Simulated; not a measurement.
# Formation energy of V_B–H in BN

A B vacancy with one hydrogen atom (V_B–H) in BN (F4̄3m), in a supercell of 128 atoms. The energies are r²SCAN results of an electronic-structure code. Formation energies are given with chemical potentials of the pure elements. For B that is the B-rich limit. Other conditions shift all charge states alike, by an amount that depends on the compounds of H too. The solid line is the lowest formation energy, dotted lines continue each charge state, and the slope is the charge.

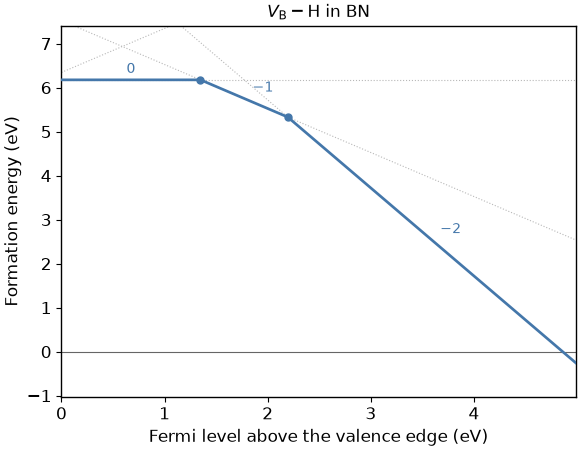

As the Fermi level rises through the gap, the lowest state goes 0 → −1 → −2. The transition levels are ε(0/−1) = 1.35 eV and ε(−1/−2) = 2.19 eV above the valence edge. ε(+1/0) lies less than 0.2 eV outside the gap, too little to rule it out inside. The formation energy is negative above about 4.9 eV; the crystal would take up the defect until the Fermi level leaves that range.

| charge state | formation energy at the valence edge (eV) | at the conduction edge (eV) |
| --- | --- | --- |
| +1 | 6.35 | 11.33 |
| 0 | 6.18 | 6.18 |
| −1 | 7.53 | 2.54 |
| −2 | 9.72 | −0.26 |

Charge states from +1 to −2 were run. Charged states carry corrections for the periodic images and the potential's zero, of up to 1.44 eV. The gap is 4.99 eV in r²SCAN, as a rule still less than the measured one. The chemical potential of H is that of the pure element; where a compound with the host's elements holds it more firmly, the true limit is lower, which raises all these energies alike and leaves the levels alone.

Unless a measurement is named, the values are calculated.

Measured cost of this study's runs, whether or not they are used above, all on 4 threads of Arm Neoverse V2, shared host:

| run | level | formula | atoms | charge | k-mesh | cutoff | runs | wall time |
| --- | --- | --- | --- | --- | --- | --- | --- | --- |
| relaxation of atoms | r2SCAN | B63HN64 | 128 | -2 to 0 | 1×1×1 | 500 eV | 2 | 2.5 to 3.7 min each |
| relaxation of atoms | r2SCAN, spin-polarised | B63HN64 | 128 | -2 to +1 | 1×1×1 | 500 eV | 4 | 5.4 to 8.5 min each |
| relaxation of atoms | r2SCAN | BN | 128 | 0 | 1×1×1 | 500 eV | 1 | 64 s |
| SCF and bands | r2SCAN | BN | 2 | 0 | 13×13×13 | 500 eV | 2 | 1.7 to 1.8 s each |
| SCF, from a saved state | r2SCAN | B63HN64 | 128 | -2 to 0 | 2×2×2 | 500 eV | 6 | 2.1 to 2.8 min each |
| SCF and fields at the nuclei, from a saved state | r2SCAN, spin-polarised | B63HN64 | 128 | -2 to +1 | 2×2×2 | 500 eV | 4 | 5.9 to 6.1 min each |
| SCF | r2SCAN | BN | 128 | 0 | 2×2×2 | 500 eV | 1 | 71 s |
| place-levels (post-processing) | r2SCAN | B63HN64 | 128 | 0 | – | – | 1 | 1.2 s |

Each time is that of one step. Some steps read the files of earlier runs, which need not all be listed here.
